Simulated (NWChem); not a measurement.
**Run report: C₂H₈AlBN₂, energy and gradient calculation (part 3 of 3)**

Continued. System: C₂H₈AlBN₂. Method: HF/3-21G, RHF (NWChem 7.3.0). The geometry comes from this level: PBE0-D4/def2-TZVP.

Geometry of the input (Å):
```
B  -0.5617  0.3253  -3.0519
Al -0.1791  -0.3388  -1.0767
N  0.0587  -1.8190  -0.1172
C  0.2387  -1.0236  1.0910
N  0.0840  0.3231  0.5603
C  0.1955  1.4285  1.4509
H  -0.6626  1.4884  -3.3205
H  -0.6904  -0.4326  -3.9704
H  0.1121  -2.8161  -0.0477
H  1.2332  -1.1647  1.5505
H  -0.5198  -1.2429  1.8633
H  0.0578  2.3649  0.9061
H  1.1804  1.4768  1.9400
H  -0.5597  1.4018  2.2511
```

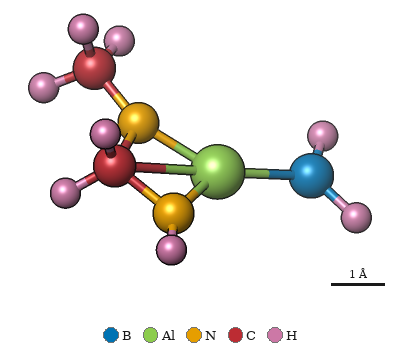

*The structure (ball-and-stick view, seen at a tilt). Sticks mark near contacts.*

Summary:

| quantity | value |
| --- | --- |
| outcome | converged |
| total energy | −453.362643 hartree |
| basis functions | 74 |
| largest force | 2.282 eV/Å |
| HOMO | −8.60 eV |
| LUMO | 0.85 eV |
| dipole moment | 0.70 D |
| wall time | 6.9 s |
| peak memory | 0.096 GiB |

Hardware: one thread of Intel Xeon 6975P-C (Granite Rapids). The host was shared with other jobs.
